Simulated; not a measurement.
Single-point calculation of Ni (charge +10)

System: Ni (2 atoms in the cell, total charge +10).
Method: DFT, PBE, all-electron LAPW, spin-polarised.

Some settings of this run were made unusual or wrong on purpose.

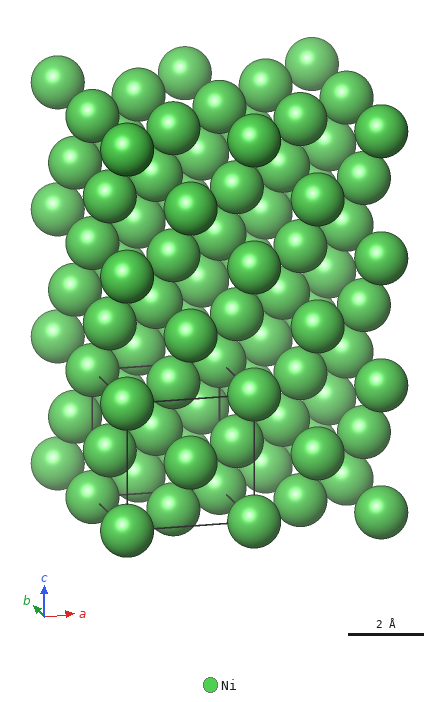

Fig. 1: The structure as given in the input (spheres-only view of the cell 2 times as large as that of the calculation, set on its symmetry axes, repeated 2 × 2 × 3, seen slightly off an axis).

## What the run reported

```csv
quantity,value
outcome,converged
space group (tolerance 0.01 Å),Fm-3m (225)
electrons in bands (core shells apart),26
free energy,−82908.5401 eV
Fermi energy,3.979 eV
gap on the k-point mesh,5.75 eV
net moment of the cell,10.00 μB
integrated absolute moment,10.00 μB
pressure,322.99 GPa
largest force (length of the vector),under 0.001 eV/Å
hardware,"3 threads of Arm Neoverse V1, 24 GiB of memory available, shared host"
wall time,43 s (CPU time 2 min)
peak memory,1 GiB
```

The input was spoiled on purpose: a charge that the system can't hold (`total_charge`). The cell cannot bind or give up so many electrons; the background charge dominates. The run converged all the same; its numbers are those of the faulty input and shouldn't be used. The electronic state found may not be the lowest one. Warnings of the run: another magnetic order may lie lower.

## Input
```yaml
crystal:
  lattice:
    - [-1.7593077733, 1.7593077733, 0.0]
    - [0.0, 0.0, 3.5186155466]
    - [1.7593077733, 1.7593077733, 0.0]
  atoms:
    - { symbol: Ni, position: [0.0, 0.0, 0.0], spin: 1.0 }
    - { symbol: Ni, position: [0.5, 0.5, 0.5], spin: 1.0 }
magnetization:
  spin_polarized: true
kpoints:
  mp_grid: { grid: [15, 10, 15] }
scf:
  occupations: { method: fermi_dirac, width: 0.05 }
  max_iter: 60
hamiltonian:
  xc: pbe
  pseudopotentials: { kind: all_electron, lapw: { basis_error: 0.001 } }
output:
  forces: true
  stress: true
  eigenvalues: true
total_charge: 10
```

Command:
```bash
dft run input.yaml --threads 3 --pin off --max-ram 9216MiB --backend cpu --events-out ev --progress --plain --runs-dir out
```

## The program's output
```
LAPW: plane waves up to 9.027 Å⁻¹, error target 1.0e-3 eV per atom; small_component_spin mean_spin; Ni in spheres of 1.244 Å, 18 of its electrons in bands, Dirac shells [] (how accurate: hamiltonian.pseudopotentials.lapw.basis_error, Limitations)
Engine: dft, aarch64-unknown-linux-gnu
Pseudopotentials: kind: all_electron
Pseudopotential: Ni, LAPW, valence charge 18, lapw/all_electron/scalar/gaussian/Ni, Koelling and Harmon's equation, gaussian nucleus
Functional definition: PBE
  parameter kappa = 0.804
  parameter beta = 0.06672455060314922
  exchange = pbe_x(kappa = kappa, mu = beta*pi^2/3)
  correlation = pbe_c(beta = beta)
Crystal: 2 atoms, lattice volume = 21.781 Å³
Basis set: ecut = 310.46318761643073 eV, 263 PW (Γ), exchange–correlation at level 2
Bands: 18, of which v1, the nominal top of the filled ones, is band 13 counted from 1 (12 counted from 0)
Symmetry: 32 space group operations
Space group: Fm-3m (ITA 225), of the structure as read, at distance tolerance 2.8e-5 Å
Magnetic group: BNS 225.116 (UNI 1618), of the structure as read, at distance tolerance 2.8e-5 Å
k-points: 216 of 2250
Non-local potential: Ni, projectors of the file, none
Initial density: superposition of atomic densities (chi_scale 0.1, normalization cell)
Starting moments: Σ|m| = 2 μB on 2 of 2 sites
Initial wavefunctions: plane waves of lowest kinetic energy (no species holds an atomic orbital)
Functional: x = pbe(κ = 0.804, μ = 0.2195149727645171), c = pbe(β = 0.06672455060314922)
iter 1 solved again at ethr=1.72e-3 eV; its pass at ethr=1.00e-1 eV (dr2=4.48e-1 eV) is discarded
SCF iter   1: F=—  HF=-82889.982503 eV  |F-HF|=—  |Δ(HF+E_count)|=         —  Δρ=2.28e-1 (↑2.28e-1 ↓1.96e-1)  dr2=4.47e-1  dr2_m=8.79e0  M=10.000 μB ∫|m|=10.000 μB  β_m=0.30  ethr=1.72e-3  ⟨swp⟩=2.5  Hψ=108797  notcnv=0
Mixer restart at iter 1: flushing history
automatic band count: the SCF goes on with 22 bands, as 18 were too few: the levels above may hold too much charge
preconditioner: auto → none  [insulator: Δε(μ)=5.935 eV  Ē_g=19.785 eV  σ=0.050 eV  W_gap=1.00  n_scr=6 (ndim 8)  ℏωp=25.2 eV  f_vac=0.000  D(μ)=0.00/eV (n_scr^D=0)  ε∞_Penn≈2.6]
SCF iter   2: F=—  HF=-82876.039586 eV  |F-HF|=—  |Δ(HF+E_count)|=    1.39e1  Δρ=1.59e-1 (↑1.59e-1 ↓1.37e-1)  dr2=2.13e-1  dr2_m=4.30e0  M=10.000 μB ∫|m|=10.000 μB  β_m=0.54  ethr=1.72e-3  ⟨swp⟩=3.2  Hψ=32409  notcnv=0  defer=1
iter 3 solved again at ethr=9.52e-6 eV; its pass at ethr=8.18e-4 eV (dr2=2.47e-3 eV) is discarded
SCF iter   3: F=—  HF=-82907.337794 eV  |F-HF|=—  |Δ(HF+E_count)|=    3.13e1  Δρ=2.29e-2 (↑2.29e-2 ↓2.08e-2)  dr2=2.47e-3  dr2_m=9.44e-2  M=10.000 μB ∫|m|=10.000 μB  β_m=0.66  ethr=9.52e-6  ⟨swp⟩=2.0  Hψ=53059  notcnv=0
SCF iter   4: F=—  HF=-82908.595946 eV  |F-HF|=—  |Δ(HF+E_count)|=         —  Δρ=2.56e-3 (↑2.56e-3 ↓1.92e-3)  dr2=1.27e-4  dr2_m=9.52e-4  M=10.000 μB ∫|m|=10.000 μB  β_m=0.63  ethr=9.51e-6  ⟨swp⟩=3.2  Hψ=32950  notcnv=0  defer=2
the basis was enlarged: its passes take 471.0 KiB over the memory plan, 3 of 3 planned eigensolver slots
SCF iter   5: F=—  HF=-82908.540260 eV  |F-HF|=—  |Δ(HF+E_count)|=   5.57e-2  Δρ=4.88e-5 (↑4.88e-5 ↓4.20e-5)  dr2=2.08e-8  dr2_m=3.96e-7  M=10.000 μB ∫|m|=10.000 μB  β_m=0.75  ethr=4.90e-7  ⟨swp⟩=3.0  Hψ=31477  notcnv=0  defer=1
SCF iter   6: F=—  HF=-82908.540115 eV  |F-HF|=—  |Δ(HF+E_count)|=   1.45e-4  Δρ=1.19e-5 (↑1.19e-5 ↓5.35e-6)  dr2=7.57e-9  dr2_m=1.28e-8  M=10.000 μB ∫|m|=10.000 μB  β_m=0.81  ethr=8.01e-11  ⟨swp⟩=3.5  Hψ=31560  notcnv=0
SCF iter   7: F=—  HF=-82908.540117 eV  |F-HF|=—  |Δ(HF+E_count)|=   1.62e-6  Δρ=8.29e-7 (↑8.29e-7 ↓2.86e-7)  dr2=7.03e-11  dr2_m=3.61e-11  M=10.000 μB ∫|m|=10.000 μB  β_m=0.90  ethr=2.91e-11  ⟨swp⟩=3.0  Hψ=27806  notcnv=0
SCF iter   8: F=-82908.540117 eV  HF=-82908.540117 eV  |F-HF|=0.00e0  |Δ(HF+E_count)|=   1.61e-8  Δρ=5.91e-8 (↑5.91e-8 ↓1.90e-8)  dr2=2.05e-13  dr2_m=2.60e-13  M=10.000 μB ∫|m|=10.000 μB  ethr=1.74e-12 (applied; sched 1.00e-12)  ⟨swp⟩=2.5  Hψ=26902  notcnv=0
SCF 1 converged in 8 iterations: F = -82908.540117 eV  dr2 = 2.05e-13
```

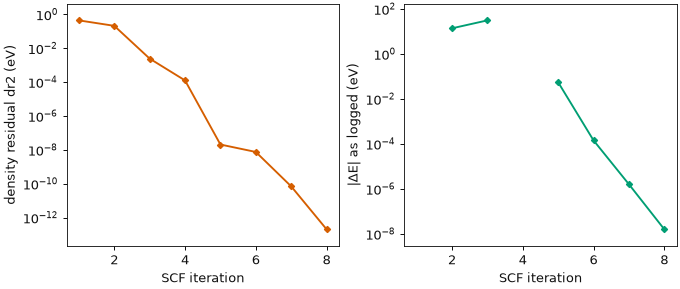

Fig. 2: Convergence of the self-consistent field: density residual dr2 and size of the energy change against the SCF iteration. The residual falls at every step.

```
WARN: an SCF from antiferromagnetic starting moments (-4.84, 4.84 Bohr magnetons, atom by atom) was not made, by what the run has read of turns of its moments that order reads lower: the deck asks for what bars it, or types moments that do (magnetization.spin_polarized, in the input reference, names some of the keys), or the run goes by scf.lower_state_search: light, the default, which as a rule tries one only behind a close that has lost an order of both signs, or on which an open d or half-filled 4f shell of a PAW file has lost a moment that was set nearer to Hund's than to what is left; or, under a Hubbard U, one that names an f shell that the input leaves bare beside given moments, or a larger moment for a shell of low spin that is given one. standard, with a start from the atoms, tries one behind each close (in a relaxation, ahead of its steps or at their end). To set out from that order, type those moments (crystal.atoms[].spin; where shells were raised to Hund's moment, beside crystal.symmetry.detect: false) under scf.lower_state_search: light. The bands of the close that named these starting moments, or of the one ahead of a search that led to it (under cold or Methfessel-Paxton smearing those of the Gaussian ahead of it) read a cost of -43.37 meV for the turn to them, carried on from a small turn (-43.37 by the pairs of d shells alone)
SCF converged after 8 iterations
Magnetization: 10.0000 μB (18.0000 up, 8.0000 down)
Absolute magnetization: 10.0005 μB (∫|ρ↑−ρ↓|)
Spin contamination: 0.0010 ħ² per cell (⟨S²⟩ above its minimum at these occupations)
Per-site moments (μB) at R_I (Å): [(4.982024754138298, 1.244018438157309), (4.982024754138298, 1.244018438157309)]
Free energy (F): -82908.540117 eV
Harris-Foulkes:  -82908.540117 eV  (|F-HF|=0.00e0)
Internal energy: -82908.540117 eV  (E = F + TS)
E sigma→0 (E₀):  -82908.540117 eV
Fermi energy:    3.978610 eV
--- Per-component energies (eV) ---
  E_band       = -1120.843194
  E_kinetic    = 83551.271480
  E_xc         = -3302.562662
  E_electrostatic = -163157.248934  (all electrons and nuclei)
  E_smearing   = -0.000000  (= −TS)
  E_closure    = 0.000000  (closes the sum)
  E_deformation_potential = 276.265354  (in the stress; not in F)
  E_atoms      = -82751.511807  (free atoms, spherical and without spin; not in F)
  Σ components = -82908.540117   (vs F -82908.540117, Δ=0.00e0)
  Basis errors (estimates in eV, not in F): energy 1.6e-4 per atom: plane waves 1.3e-4 (6.6e-5 summed), levels above the bands 2.9e-232, relativity 4.5e-8, radial functions 3.0e-5, core shells 1.1e-10; eigenvalues (radial functions only) 8.7e-4; not estimated: angular momenta, meshes, grids; target (lapw.basis_error) 1.0e-3; muffin-tin radii Ni 1.244 Å
--- Forces (eV/Å), atoms counted from 1 ---
  atom   1  Ni    -0.00000000    -0.00000000     0.00000000
  atom   2  Ni    -0.00000000     0.00000000     0.00000000
  max |Σ_I F_I| component: 1.23e-32 eV/Å
--- Stress (GPa, compression-positive) ---
      322.989037      -0.000000       0.000000
       -0.000000     322.989037      -0.000000
        0.000000      -0.000000     322.988993
  P = ⅓ Tr σ = 322.9890 GPa (3229.890 kbar)
--- Band table (eV; the first three rows and the last of 432) ---
  k-point 0 ↑: bands = ["-104.2683", "-104.2496", "-63.9253", "-63.8797", "-63.8797", "-63.8474", "-63.8474", "-63.8474", "0.1786", "0.3842", "0.4891", "0.4891", "0.4891", "0.7793", "0.7793", "0.9933", "1.0327", "1.0327", "14.2392", "25.5512", "28.5374", "36.8070"]
  k-point 1 ↑: bands = ["-104.2679", "-104.2496", "-63.9243", "-63.8812", "-63.8792", "-63.8496", "-63.8481", "-63.8476", "0.1951", "0.3949", "0.4870", "0.4956", "0.4999", "0.7755", "0.7813", "0.9846", "1.0175", "1.0274", "14.3519", "25.6793", "28.6263", "35.3154"]
  k-point 2 ↑: bands = ["-104.2667", "-104.2496", "-63.9214", "-63.8853", "-63.8778", "-63.8558", "-63.8502", "-63.8483", "0.2387", "0.4291", "0.4819", "0.5148", "0.5271", "0.7651", "0.7891", "0.9597", "0.9740", "1.0115", "14.6905", "26.0611", "28.8923", "32.8357"]
  k-point 215 ↓: bands = ["-97.1784", "-97.1784", "-56.9571", "-56.9571", "-56.9559", "-56.9559", "-56.9275", "-56.9275", "7.2371", "7.2371", "7.3279", "7.3279", "7.3451", "7.3451", "7.7130", "7.7130", "7.9462", "7.9462", "30.4346", "30.4346", "31.2729", "31.2729"]
```
